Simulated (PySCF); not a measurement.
# CAM-B3LYP/def2-TZVPPD run of Na2 (SMILES [Na][Na])

Aim: the vertical electron affinity of Na2 at CAM-B3LYP/def2-TZVPPD, from 2 runs. Input form: a Python script.

Program for the calculation: PySCF 2.14.0.

6 further runs of the same task are left out: 6 set aside as unsound or not needed. Runs told in other sessions of the task aren't counted.

### 1 The molecule

The species is Na2 (2 atoms), meant as a singlet with charge 0. SMILES: `[Na][Na]`. Geometry: a GFN2-xTB relaxation, a rough one for these elements and not checked as a minimum.

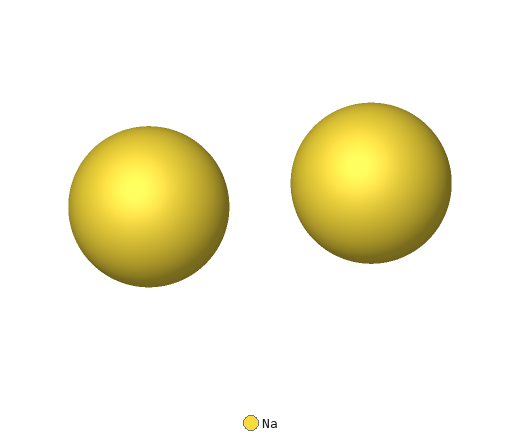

Viewed from a chosen angle; sodium yellow.

### 2 A single-point energy at CAM-B3LYP/def2-TZVPPD

File run.py:

```python
from pyscf import gto, dft

molecule = gto.Mole()
molecule.atom = [
    ('Na', (0.000000, 0.000000, 0.000000)),
    ('Na', (0.000000, 0.000000, 2.736820)),
]
molecule.charge = 0
molecule.max_memory = 1860
molecule.verbose = 3
molecule.basis = 'def2-tzvppd'
molecule.build()

mf = dft.RKS(molecule, xc='cam-b3lyp')
mf.conv_tol = 1e-10
mf.grids.level = 5
mf.kernel()
if not mf.converged:
    mf = mf.newton().run(mf.mo_coeff, mf.mo_occ)

energy = mf.e_tot
print('Final energy', energy)
```

Run with:

```sh
OMP_NUM_THREADS=1 python run.py
```

Log:

```text
converged SCF energy = -324.557517344737
Final energy -324.5575173447367
```

Run time: 3 s. Hardware: 1 thread of AMD EPYC 9R45 (Zen 5), shared host; peak memory 0.32 GiB.

### 3 The doublet anion at the same level

File run.py:

```python
from pyscf import gto, dft

system = gto.M(
    atom='Na 0.000000 0.000000 0.000000; Na 0.000000 0.000000 2.736820',
    spin=1,
    verbose=3,
    basis='def2-tzvppd',
    max_memory=1860,
    charge=-1,
)

mf = dft.UKS(system, xc='cam-b3lyp')
mf.conv_tol = 1e-10
mf.grids.level = 5
mf.kernel()
if not mf.converged:
    mf = mf.newton().run(mf.mo_coeff, mf.mo_occ)

e_final = mf.e_tot
print(f'total energy: {e_final:.8f} hartree')
```

Run with:

```sh
OMP_NUM_THREADS=1 python run.py
```

Log:

```text
WARN: HOMO -0.048167722185557 >= LUMO -0.0481677221855543

converged SCF energy = -324.56706503449  <S^2> = 0.79161225  2S+1 = 2.0411881
total energy: -324.56706503 hartree
```

It took 6 s on 1 thread of AMD EPYC 9R45 (Zen 5), shared host; peak memory 0.33 GiB.

### 4 Summary of results

At CAM-B3LYP/def2-TZVPPD:

```
                                         quantity          value
                        singlet Na2: total energy  -324.55752 Eh
                       singlet Na2: dipole moment         0.00 D
                         singlet Na2: HOMO energy       -4.54 eV
                         singlet Na2: LUMO energy       -0.66 eV
                       singlet Na2: HOMO–LUMO gap        3.88 eV
                      doublet anion: total energy  -324.56707 Eh
doublet anion: HOMO energy (highest over α and β)        0.12 eV
 doublet anion: LUMO energy (lowest over α and β)        2.00 eV
                              doublet anion: ⟨S²⟩          0.792
vertical electron affinity (to the doublet anion)       0.260 eV
```

**Reading.** At fixed nuclei the extra electron is bound by 0.26 eV (25.1 kJ/mol). The HOMO (doublet anion) lies at positive energy, 0.12 eV, from the functional's self-interaction, a short basis or an electron that isn't bound; only total energies against the neutral tell.
